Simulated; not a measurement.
BF₂H₃Si (SMILES B[SiH](F)F)

```xyz
7

B    -0.7519    0.9444   -0.0836
Si    0.5144   -0.6145    0.0366
F     0.6046   -1.1795    1.5244
F     0.0283   -1.8325   -0.8694
H    -1.3463    1.1752   -1.0932
H    -0.8809    1.7013    0.8309
H     1.8929   -0.2625   -0.3914
```

Geometry: PBE0-D4/def2-TZVP.

Theory: RKS PBE0-D4/def2-TZVPP.

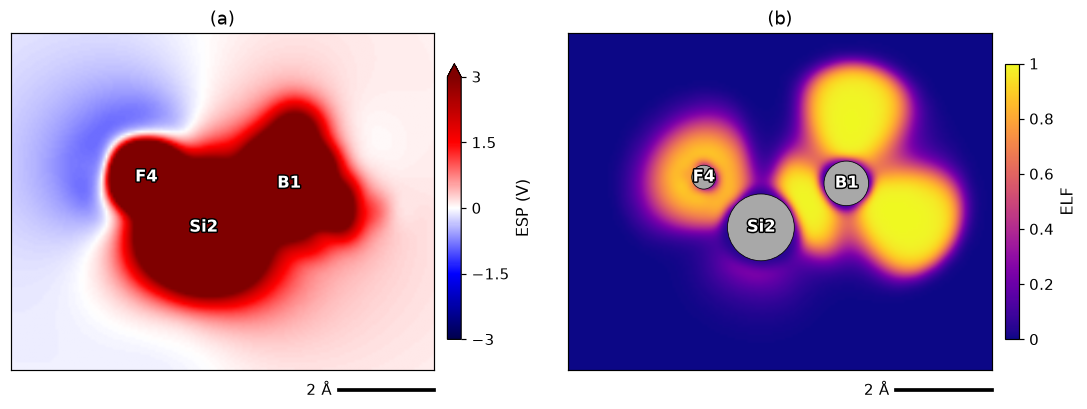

Figure 1. (a) electrostatic potential; (b) electron localisation function on the plane of atoms B1, Si2 and F4. Grey discs cover the atomic cores in the ELF map.

### What do the fields say about this system?

Atoms in the plane: B, Si and F. Si–F (1.59 Å): the ELF peaks at about 0.85 in the valence shell of F, 0.6 Å from its nucleus, and is about 0.55 at the midpoint. Si–B (2.01 Å): the ELF peaks at about 1 between the atoms: a covalent bond. The ELF also peaks beside F4, away from the bonds: lone-pair regions. In this plane, outside the dense part of the molecule, the potential is most negative (−0.9 V) near F4.

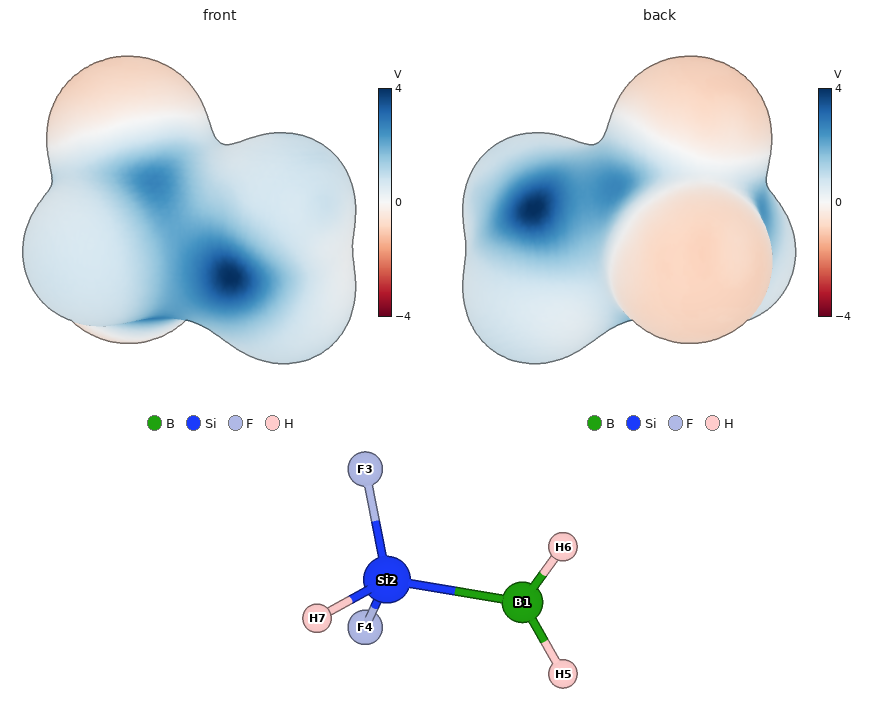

Figure 2. The molecular electrostatic potential painted on the density surface at 0.004 e/bohr³, seen from the front and from behind; red is negative and blue positive. The bare structure is drawn below in the same view.

### Which sites attract a positive test charge, and which a negative one?

A positive charge is drawn to the negative regions and a negative charge to the positive ones. The most negative region (about −0.9 V, or −21 kcal/mol for a unit charge) lies over F3 and F4, the most positive (about +3.9 V, or +90 kcal/mol for a unit charge) over B1.

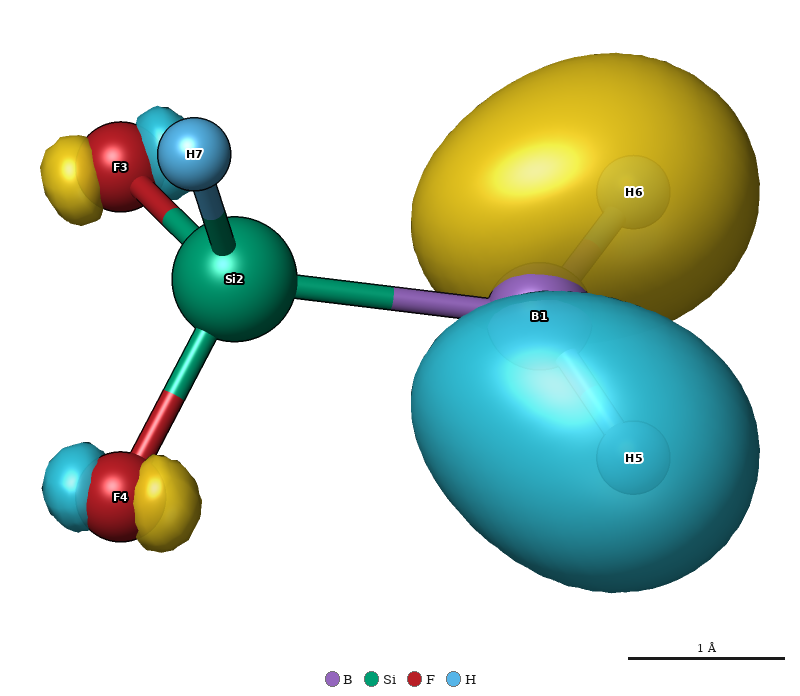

Figure 3. The HOMO−1 at ±0.15 Å⁻³ᐟ² (yellow and cyan are the two phases), seen at a tilt.

### Describe this orbital and give its energy.

By Hirshfeld shares it lies mainly on B1 (about 40 %), H5 (about 25 %) and H6 (about 25 %). Its energy is −10.48 eV.

Run time: the PBE0-D4/def2-TZVPP single point behind this (7 atoms in its input) took 2 s of wall time on 2 threads of Arm Neoverse V1. Command: `dft run in.yaml --threads 2 --pin off --events-out ev --progress --plain --max-ram 4352MiB`. The host was shared, so the time is rough. The program was a development build.
